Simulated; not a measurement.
## Single-point calculation of HoN

System: HoN (Pm-3m, 2 atoms in the cell).
Method: DFT r2SCAN, scalar-relativistic, plane waves, PAW, no spin polarisation.

The structure was built on a prototype by a generator; it need not be a known phase. It belongs to a series of runs on one base structure; here: no spin polarisation. Figures and captions count atoms from 1; the log counts them from 0 in places.

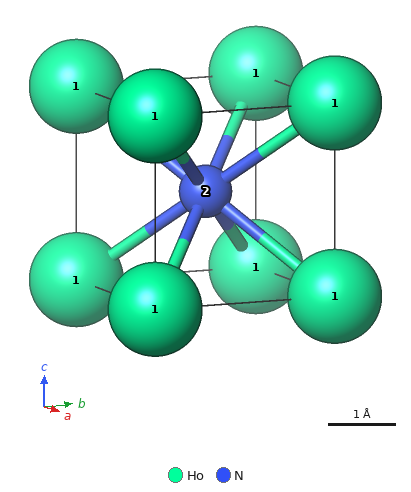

Fig. 1: The structure as given in the input (ball-and-stick view of the cell of the calculation, seen slightly off an axis; atoms are numbered from 1 in the order of the input). An atom can appear more than once, as a periodic image. Near neighbours in the periodic cell (some may lie outside the picture): Ho has 8 N at 2.57 Å; N has 8 Ho at 2.57 Å.

The input
```yaml
crystal:
  lattice:
    - [2.9626412848, 0.0, 0.0]
    - [0.0, 2.9626412848, 0.0]
    - [0.0, 0.0, 2.9626412848]
  atoms:
    - { symbol: Ho, position: [0.0, 0.0, 0.0] }
    - { symbol: "N", position: [0.5, 0.5, 0.5] }
basis:
  ecutwfc: 500
  ecutrho_ratio: 4
kpoints:
  mp_grid: { grid: [12, 12, 12] }
hamiltonian:
  xc: r2scan
scf:
  occupations: { method: gaussian, width: 0.05 }
output:
  forces: true
  stress: true
  eigenvalues: true
```

Run as:
```bash
dft run input.yaml --threads 2 --pin off --max-ram 2662MiB --backend cpu --events-out ev --progress --plain --runs-dir out
```

Log
```
band count auto-derived: 18 (N_el = 26.0; filled up to band 13; 17 by the electrons, moments and atoms)
Engine: dft, aarch64-unknown-linux-gnu
Pseudopotentials: kind: paw
Pseudopotential: Ho, paw, valence charge 21, recommended cutoff 500 eV (meta_gga), Ho.paw
Pseudopotential: N, paw, valence charge 5, recommended cutoff 500 eV (meta_gga), N.paw
Functional definition: r2SCAN
  parameter k0 = 0.174
  parameter k1 = 0.065
  parameter a1 = 4.9479
  exchange = r2scan_x(k0 = k0, k1 = k1, a1 = a1)
  correlation = r2scan_c
Crystal: 2 atoms, lattice volume = 26.004 Å³
Basis set: ecut = 500 eV, 691 PW (Γ), exchange–correlation on 96×96×96 points (64 copies of the dense FFT grid, shifted against one another)
Bands: 18, of which v1, the nominal top of the filled ones, is band 13 counted from 1 (12 counted from 0)
Symmetry: 48 space group operations
Space group: Pm-3m (ITA 221), of the structure as read, at distance tolerance 3.0e-5 Å
k-points: 84 of 1728
Non-local potential: Ho, projectors of the file, l = 0: 3, l = 1: 2, l = 2: 2, l = 3: 3
Non-local potential: N, projectors of the file, l = 0: 2, l = 1: 2, l = 2: 1
PAW form: soft (Blöchl's): semilocal exchange-correlation on the pseudo side does not see the compensation charge
PAW frozen core: Ho, regenerated for the run's functional (the file was generated under x = pbe(κ = 0.804, μ = 0.2195149727645171), c = pbe(β = 0.06672455060314922))
PAW frozen core: N, regenerated for the run's functional (the file was generated under x = pbe(κ = 0.804, μ = 0.2195149727645171), c = pbe(β = 0.06672455060314922))
PAW one-centre angular grid: Ho, 2702 points (default); XC on 160 Gauss nodes
PAW one-centre angular grid: N, 302 points (default); XC on 160 Gauss nodes
Initial density: superposition of atomic densities (chi_scale 0.1, normalization cell, long waves kept (reshape's long-wave potential 0.00 eV rms))
Initial wavefunctions: pseudopotential atomic-orbital guess
Functional: x = r2scan, c = r2scan; τ floored in thin density (d = 2e-4 eV/Å³)
SCF iter   1: F=—  HF=-11713.381560 eV  |F-HF|=—  |Δ(HF+E_count)|=         —  Δρ=4.82e-2  dr2=2.01e-1  dr2_τ=6.37e-2  ethr=3.10e-3  ⟨swp⟩=5.2  Hψ=7013  notcnv=0
preconditioner: auto → none  [metal: Δε(μ)=0.001 eV  Ē_g=10.893 eV  σ=0.050 eV  W_gap=0.01  n_scr=6 (ndim 8)  ℏωp=35.7 eV  f_vac=0.000  D(μ)=33.76/eV (n_scr^D=1574)  sad-step TF]
SCF iter   2: F=—  HF=-11713.606991 eV  |F-HF|=—  |Δ(HF+E_count)|=   2.25e-1  Δρ=2.69e-2  dr2=9.10e-2  dr2_τ=5.86e-3  ethr=7.75e-4  ⟨swp⟩=3.5  Hψ=3521  notcnv=0  defer=7
SCF iter   3: F=—  HF=-11713.634948 eV  |F-HF|=—  |Δ(HF+E_count)|=   2.80e-2  Δρ=1.39e-2  dr2=2.62e-2  dr2_τ=4.24e-3  ethr=3.50e-4  ⟨swp⟩=3.0  Hψ=3293  notcnv=0  defer=7
SCF iter   4: F=—  HF=-11713.645914 eV  |F-HF|=—  |Δ(HF+E_count)|=   1.10e-2  Δρ=5.28e-3  dr2=8.89e-3  dr2_τ=4.11e-4  ethr=1.01e-4  ⟨swp⟩=2.6  Hψ=3107  notcnv=0  defer=6
SCF iter   5: F=—  HF=-11713.633825 eV  |F-HF|=—  |Δ(HF+E_count)|=         —  Δρ=3.30e-2  dr2=4.54e-2  dr2_τ=4.00e-3  ethr=3.42e-5  ⟨swp⟩=2.4  Hψ=2338  notcnv=0  defer=6
Mixer restart at iter 5: flushing history
SCF iter   6: F=—  HF=-11714.221574 eV  |F-HF|=—  |Δ(HF+E_count)|=   5.88e-1  Δρ=1.63e-2  dr2=2.26e-2  dr2_τ=3.40e-3  ethr=3.42e-5  ⟨swp⟩=3.0  Hψ=3838  notcnv=0  defer=6
SCF iter   7: F=—  HF=-11714.780424 eV  |F-HF|=—  |Δ(HF+E_count)|=   5.59e-1  Δρ=4.21e-2  dr2=5.10e-1  dr2_τ=2.97e-2  ethr=3.42e-5  ⟨swp⟩=5.0  Hψ=4691  notcnv=0  defer=37  recentre
SCF iter   8: F=—  HF=-11714.395309 eV  |F-HF|=—  |Δ(HF+E_count)|=   3.85e-1  Δρ=1.40e-3  dr2=4.86e-4  dr2_τ=2.39e-5  ethr=3.42e-5  ⟨swp⟩=3.1  Hψ=4559  notcnv=0  defer=10
SCF iter   9: F=—  HF=-11714.394035 eV  |F-HF|=—  |Δ(HF+E_count)|=         —  Δρ=1.38e-3  dr2=3.53e-4  dr2_τ=3.23e-6  ethr=1.87e-6  ⟨swp⟩=2.0  Hψ=2268  notcnv=0  defer=10
Mixer restart at iter 9: flushing history
SCF iter  10: F=—  HF=-11714.391662 eV  |F-HF|=—  |Δ(HF+E_count)|=   2.37e-3  Δρ=1.27e-3  dr2=4.40e-4  dr2_τ=3.74e-5  ethr=1.36e-6  ⟨swp⟩=3.1  Hψ=3209  notcnv=0  defer=11
SCF iter  11: F=—  HF=-11714.392376 eV  |F-HF|=—  |Δ(HF+E_count)|=   7.15e-4  Δρ=5.28e-4  dr2=4.81e-5  dr2_τ=2.85e-6  ethr=1.36e-6  ⟨swp⟩=2.0  Hψ=2748  notcnv=0  defer=10
SCF iter  12: F=—  HF=-11714.391957 eV  |F-HF|=—  |Δ(HF+E_count)|=   4.19e-4  Δρ=5.32e-4  dr2=4.38e-5  dr2_τ=2.39e-6  ethr=1.85e-7  ⟨swp⟩=2.1  Hψ=2585  notcnv=0  defer=10
SCF iter  13: F=—  HF=-11714.391684 eV  |F-HF|=—  |Δ(HF+E_count)|=   2.73e-4  Δρ=7.91e-5  dr2=8.84e-7  dr2_τ=2.96e-8  ethr=1.69e-7  ⟨swp⟩=2.7  Hψ=3094  notcnv=0  defer=10
SCF iter  14: F=-11714.391671 eV  HF=-11714.391671 eV  |F-HF|=7.64e-9  |Δ(HF+E_count)|=   1.27e-5  Δρ=1.53e-5  dr2=2.23e-8  dr2_τ=4.13e-9  ethr=3.85e-10  ⟨swp⟩=6.2  Hψ=10120  notcnv=0
SCF 1 converged in 14 iterations: F = -11714.391671 eV  dr2 = 2.23e-8
  greatest PAW one-centre occupation: 0.988 electrons in one spin orbital (limit 2), on the Ho atom at site 0 (counted from 0), in its partial waves of l = 0
Symmetry: 8 space group operations
k-points: 301 of 1728
SCF iter   1: F=-11713.451445 eV  HF=-11713.381554 eV  |F-HF|=6.99e-2  |Δ(HF+E_count)|=         —  Δρ=4.82e-2  dr2=2.01e-1  dr2_τ=6.37e-2  ethr=3.10e-3  ⟨swp⟩=5.3  Hψ=25105  notcnv=0
SCF iter   2: F=-11713.499578 eV  HF=-11713.607005 eV  |F-HF|=1.07e-1  |Δ(HF+E_count)|=   2.25e-1  Δρ=2.69e-2  dr2=9.10e-2  dr2_τ=5.86e-3  ethr=7.75e-4  ⟨swp⟩=3.5  Hψ=12608  notcnv=0  defer=18
SCF iter   3: F=-11713.496899 eV  HF=-11713.634913 eV  |F-HF|=1.38e-1  |Δ(HF+E_count)|=   2.79e-2  Δρ=1.39e-2  dr2=2.62e-2  dr2_τ=4.23e-3  ethr=3.50e-4  ⟨swp⟩=3.0  Hψ=11852  notcnv=0  defer=18
SCF iter   4: F=-11713.510375 eV  HF=-11713.646002 eV  |F-HF|=1.36e-1  |Δ(HF+E_count)|=   1.11e-2  Δρ=5.30e-3  dr2=8.95e-3  dr2_τ=4.15e-4  ethr=1.01e-4  ⟨swp⟩=2.6  Hψ=11209  notcnv=0  defer=14
SCF iter   5: F=-11714.466089 eV  HF=-11713.633842 eV  |F-HF|=8.32e-1  |Δ(HF+E_count)|=         —  Δρ=3.52e-2  dr2=5.44e-2  dr2_τ=4.86e-3  ethr=3.44e-5  ⟨swp⟩=2.3  Hψ=8386  notcnv=0  defer=14
Mixer restart at iter 5: flushing history
iteration 5: the lowest order of the open f orbitals that was found in this iteration's bands is taken; the next order that was found lies 58 meV over it there
SCF iter   6: F=-11714.469205 eV  HF=-11714.271219 eV  |F-HF|=1.98e-1  |Δ(HF+E_count)|=   6.37e-1  Δρ=1.68e-2  dr2=2.30e-2  dr2_τ=3.90e-3  ethr=3.44e-5  ⟨swp⟩=3.1  Hψ=14425  notcnv=0  defer=14
SCF iter   7: F=-11714.026508 eV  HF=-11714.903055 eV  |F-HF|=8.77e-1  |Δ(HF+E_count)|=   6.32e-1  Δρ=4.29e-2  dr2=5.42e-1  dr2_τ=3.28e-2  ethr=3.44e-5  ⟨swp⟩=4.4  Hψ=16786  notcnv=0  defer=50  recentre
SCF iter   8: F=-11714.494147 eV  HF=-11714.502351 eV  |F-HF|=8.20e-3  |Δ(HF+E_count)|=   4.01e-1  Δρ=1.92e-3  dr2=7.70e-4  dr2_τ=4.10e-5  ethr=3.44e-5  ⟨swp⟩=3.1  Hψ=16474  notcnv=0  defer=1
SCF iter   9: F=-11714.494748 eV  HF=-11714.500316 eV  |F-HF|=5.57e-3  |Δ(HF+E_count)|=         —  Δρ=2.19e-3  dr2=7.60e-4  dr2_τ=1.38e-5  ethr=2.96e-6  ⟨swp⟩=2.0  Hψ=12219  notcnv=0  defer=1
Mixer restart at iter 9: flushing history
SCF iter  10: F=-11714.493774 eV  HF=-11714.496086 eV  |F-HF|=2.31e-3  |Δ(HF+E_count)|=   4.23e-3  Δρ=2.05e-3  dr2=9.35e-4  dr2_τ=6.44e-5  ethr=2.92e-6  ⟨swp⟩=3.0  Hψ=12655  notcnv=0  defer=2
SCF iter  11: F=-11714.495644 eV  HF=-11714.497166 eV  |F-HF|=1.52e-3  |Δ(HF+E_count)|=   1.08e-3  Δρ=7.96e-4  dr2=1.32e-4  dr2_τ=8.99e-6  ethr=2.92e-6  ⟨swp⟩=2.0  Hψ=10036  notcnv=0  defer=1
SCF iter  12: F=-11714.495785 eV  HF=-11714.496486 eV  |F-HF|=7.00e-4  |Δ(HF+E_count)|=   6.80e-4  Δρ=7.48e-4  dr2=8.75e-5  dr2_τ=9.39e-6  ethr=5.07e-7  ⟨swp⟩=2.0  Hψ=9710  notcnv=0  defer=1
SCF iter  13: F=-11714.495939 eV  HF=-11714.496031 eV  |F-HF|=9.17e-5  |Δ(HF+E_count)|=   4.55e-4  Δρ=1.84e-4  dr2=5.54e-6  dr2_τ=8.46e-8  ethr=3.37e-7  ⟨swp⟩=2.0  Hψ=10263  notcnv=0  defer=1
SCF iter  14: F=-11714.495958 eV  HF=-11714.495962 eV  |F-HF|=4.05e-6  |Δ(HF+E_count)|=   6.94e-5  Δρ=3.82e-5  dr2=1.83e-7  dr2_τ=1.21e-8  ethr=2.13e-8  ⟨swp⟩=2.9  Hψ=11977  notcnv=0  defer=1
SCF iter  15: F=-11714.495958 eV  HF=-11714.495959 eV  |F-HF|=6.18e-7  |Δ(HF+E_count)|=   2.70e-6  Δρ=1.98e-5  dr2=9.36e-8  dr2_τ=1.44e-9  ethr=7.04e-10  ⟨swp⟩=3.2  Hψ=11610  notcnv=0  defer=2
SCF iter  16: F=-11714.495958 eV  HF=-11714.495958 eV  |F-HF|=1.90e-8  |Δ(HF+E_count)|=   5.00e-7  Δρ=9.98e-6  dr2=1.36e-8  dr2_τ=1.58e-10  ethr=3.60e-10  ⟨swp⟩=4.7  Hψ=31164  notcnv=0
SCF 2 converged in 16 iterations: F = -11714.495958 eV  dr2 = 1.36e-8
  greatest PAW one-centre occupation: 0.989 electrons in one spin orbital (limit 2), on the Ho atom at site 0 (counted from 0), in its partial waves of l = 3
SCF converged after 16 iterations
Free energy (F): -11714.495958 eV
Harris-Foulkes:  -11714.495958 eV  (|F-HF|=1.90e-8)
Internal energy: -11714.467153 eV  (E = F + TS)
E sigma→0 (E₀):  -11714.481556 eV
Entropy (-TS):   -0.028806 eV (-14.403 meV/atom)
Fermi energy:    17.404296 eV
--- Per-component energies (eV) ---
  E_band       = 166.264129
  E_kinetic    = 505.447372
  E_local      = -3275.107972  (includes V_loc(G=0)·N_el)
  E_nonlocal   = 668.364576
  E_hartree    = 1404.177720
  E_xc         = -249.954184
  E_vxc        = -337.260707  (∫ρ·V_xc dr)
  E_paw        = -7145.497974  (= ΣΔE_a)
  E_vpaw       = -222.391097  (= ΣTr[D̂ρ^β])
  E_aug_tail   = 0.000047  (compensation charges beyond the density's cutoff)
  E_vtau       = 18.862912  (kinetic-family band-sum trace: ∫τ·v_τ [+ j·A + Jᵃ·Aᵃ] dr)
  E_ewald      = -3622.430944
  E_core_change = 0.534207  (= ΣΔE_core)
  E_smearing   = -0.028806  (= −TS)
  E_closure    = 0.000000  (closes the sum)
  Σ components = -11714.495958   (vs F -11714.495958, Δ=0.00e0)
--- Forces (eV/Å), atoms counted from 1 ---
  atom   1  Ho    -0.00000000    -0.00000000     0.00000000
  atom   2  N      0.00000000     0.00000000     0.00000000
  max |Σ_I F_I| component: 2.37e-30 eV/Å
--- Stress (GPa, compression-positive) ---
       -2.911995       0.095057       0.000000
        0.095057      -2.911995       0.000000
        0.000000       0.000000      -2.494361
  P = ⅓ Tr σ = -2.7728 GPa (-27.728 kbar)
--- Band table (eV; the first three rows and the last of 301) ---
  k-point 0: bands = ["-31.0101", "-4.9362", "-4.8881", "-4.7961", "2.4834", "15.8397", "15.8646", "15.9400", "15.9698", "16.5094", "16.8183", "17.3116", "17.7773", "17.7846", "18.0418", "18.2309", "18.3728", "23.1149"]
  k-point 1: bands = ["-30.9999", "-5.0421", "-4.9234", "-4.7832", "2.6205", "15.7798", "15.8450", "15.8498", "15.9744", "16.4955", "16.7985", "16.9885", "17.4802", "17.8630", "18.1677", "18.3009", "18.7672", "23.5022"]
  k-point 2: bands = ["-30.9720", "-5.4373", "-4.8883", "-4.7476", "2.9818", "15.1254", "15.8134", "15.8597", "15.9870", "16.4502", "16.5375", "16.7329", "17.4347", "18.0074", "18.0803", "18.1123", "19.9586", "24.4254"]
  k-point 300: bands = ["-30.5699", "-6.0418", "-6.0009", "-5.9123", "4.6717", "12.4152", "12.4262", "12.4288", "16.0341", "16.0472", "16.3106", "16.3654", "17.3779", "17.4150", "17.4914", "26.8336", "26.8634", "26.8705"]
```

Summary

- outcome: converged
- space group (tolerance 0.01 Å): Pm-3m (221)
- electrons treated: 26
- free energy: −11714.4960 eV
- Fermi energy: 17.404 eV
- gap on the k-point mesh: none (metallic)
- pressure: −2.77 GPa
- largest force (length of the vector): under 0.001 eV/Å
- hardware: 2 threads of Arm Neoverse V2, 24 GiB of memory available, shared host
- wall time: 42 s (CPU time 82 s)
- peak memory: 0.46 GiB

Notes

Warnings of the run: the search outside the symmetry group is no proof of a minimum. The f shell of Ho is treated without spin polarisation, U or a localised state, so a metallic result may be an artefact of the set-up.
